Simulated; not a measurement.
# Redistribution: C4H3F3 + C4H7F → C4H4F2 + C4H6F2

Species: C4H3F3 `FC1=CC(F)C1F`, singlet; C4H7F `C/C=C(/C)F`, singlet; C4H4F2 `FC1=CCC1F`, singlet; C4H6F2 `C/C=C(\F)CF`, singlet. The partners trade F for H; both sit on C, so the bond types are kept.

Shapes, held fixed at every level: PBE0-D4/def2-TZVP. Flexible molecules stand in one conformer, not always the lowest. Programs: an electronic-structure code. The zero-point and thermal change to 298 K, harmonic and unscaled (PBE0-D4/def2-TZVP), is +1.7 kJ/mol.

```json
{"level": "HF/def2-TZVPP", "kind": "Hartree–Fock", "ΔH(298 K) (kJ/mol)": "+26.5", "less CCSD(T)/CBS estimate": "-1.4"}
{"level": "PBE-D4/def2-TZVPP", "kind": "GGA", "ΔH(298 K) (kJ/mol)": "+31.6", "less CCSD(T)/CBS estimate": "+3.7"}
{"level": "wB97X-V/def2-TZVPP", "kind": "range-separated hybrid", "ΔH(298 K) (kJ/mol)": "+29.4", "less CCSD(T)/CBS estimate": "+1.5"}
{"level": "B2PLYP/def2-TZVPP", "kind": "double hybrid", "ΔH(298 K) (kJ/mol)": "+29.0", "less CCSD(T)/CBS estimate": "+1.1"}
{"level": "MP2/def2-TZVPP", "kind": "perturbation theory", "ΔH(298 K) (kJ/mol)": "+29.3", "less CCSD(T)/CBS estimate": "+1.4"}
{"level": "CCSD/def2-SVP", "kind": "coupled cluster or CI", "ΔH(298 K) (kJ/mol)": "+24.0", "less CCSD(T)/CBS estimate": "-3.9"}
{"level": "CCSD/def2-TZVPP", "kind": "coupled cluster or CI", "ΔH(298 K) (kJ/mol)": "+26.8", "less CCSD(T)/CBS estimate": "-1.1"}
{"level": "CCSD(T)/CBS estimate", "kind": "coupled cluster or CI", "ΔH(298 K) (kJ/mol)": "+27.9", "less CCSD(T)/CBS estimate": "0.0"}
```

The highest level, CCSD(T)/CBS estimate, gives ΔH(298 K) = +27.9 kJ/mol; the levels span +24.0 to +31.6. The column of differences is taken from that level and isn't an error. No measured value is set beside it here. The CBS estimate extrapolates MP2 from def2-TZVPP and def2-QZVPP and adds CCSD(T) − MP2 in the triple-zeta set, cores frozen.

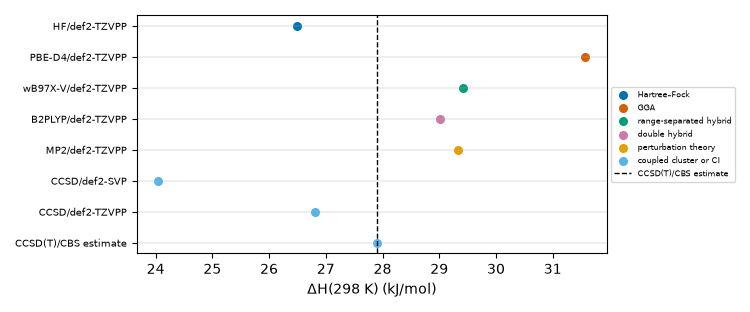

The values of the table, level by level.

Cost: 24 of the runs behind this (inputs of 10 to 12 atoms) took 1.2 s to 8.4 min of wall time each (median 7.8 s), on 4 threads of Arm Neoverse V2 or Intel Xeon 6975P-C (where recorded). Of these: PBE-D4/def2-TZVPP single point (4 runs), 1.2 to 4.2 s each; wB97X-V/def2-TZVPP single point (4 runs), 2.9 to 13 s each; CCSD(T)/def2-SVP single point (4 runs), 2.4 to 17 s each; PBE0-D4/def2-TZVP vibrational analysis (4 runs), 74 s to 4.8 min each; CCSD(T)/def2-TZVPP single point (4 runs), 39 s to 8.4 min each. This isn't a like-for-like benchmark. Some hosts were shared, so the times are rough. The program was a development build.
